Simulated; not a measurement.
```sh
dft run in.yaml --threads 2 --pin off --events-out ev --progress --plain --max-ram 4352MiB
```

```yaml
crystal:
  periodic: [false, false, false]
  atoms:
    - {symbol: B, position_ang: [-0.227050, -0.016856, -0.133402]}
    - {symbol: C, position_ang: [-1.387707, -0.102874, -0.815564]}
    - {symbol: C, position_ang: [1.002927, 0.074306, 0.589406]}
    - {symbol: H, position_ang: [-2.308532, -0.170955, -1.356652]}
    - {symbol: H, position_ang: [1.959526, -0.208529, 0.159037]}
    - {symbol: H, position_ang: [1.057163, 0.432063, 1.613790]}
basis:
  gaussian: {orbitals: def2-TZVPP}
hamiltonian: {xc: r2scan, dispersion: d4}
```

What structure does this define?

Formula C₂H₃B. All atoms lie on one plane. Coordination: 1 B linear; 1 C linear; 1 C trigonal planar.

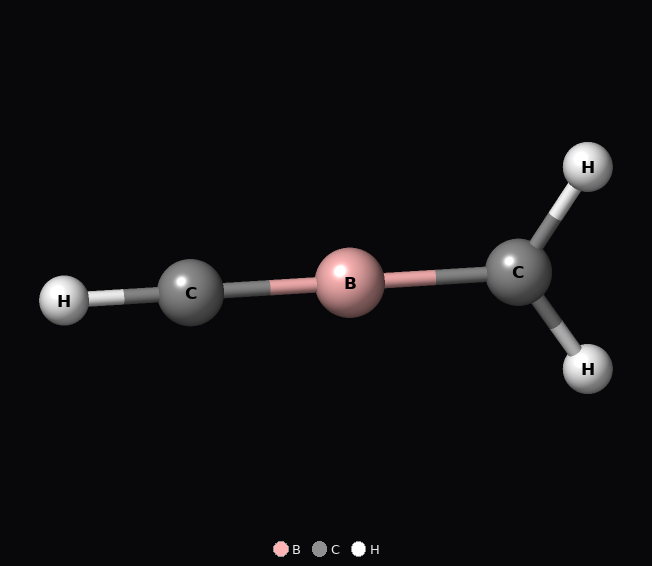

The r2SCAN-D4/def2-TZVPP run behind this (6 atoms in its input) took 2.3 s of wall time on 2 threads of Arm Neoverse V1. The host was shared with other jobs. The program was a development build.
